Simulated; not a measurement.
# InH₃: crystal structure

InH₃, cubic, space group Pm3̄m (No. 221); a = 3.823 Å. The picture shows the structure after relaxing cell and atoms with PBEsol.

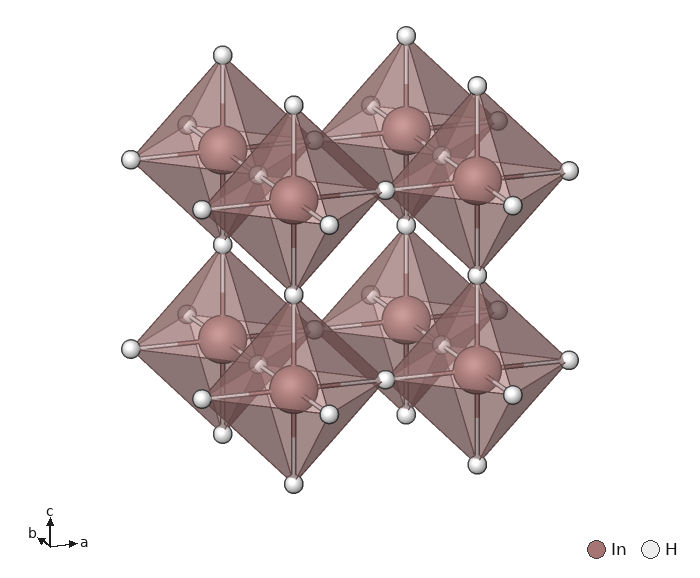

The In atoms sit inside the shaded polyhedra. Thin lines mark the conventional cell. Atoms beyond the cell are drawn where they complete the neighbours of those inside.

Around each In lie six H, at the corners of a regular octahedron, 1.91 Å away. The InH₆ octahedra share corners with one another. Each H is bound to two In. Taken together, the bonds run through the whole crystal in three dimensions.

With 1 formula unit in a cell of 55.9 Å³ the density is 3.50 g/cm³. This arrangement was built for the calculation; it isn't taken from a measured crystal.

Run time: 1.7 s on 4 threads of Arm Neoverse V1, shared host (cell relaxation, PBEsol, InH3, 4 atoms, k-mesh 10×10×10, cutoff 420 eV).
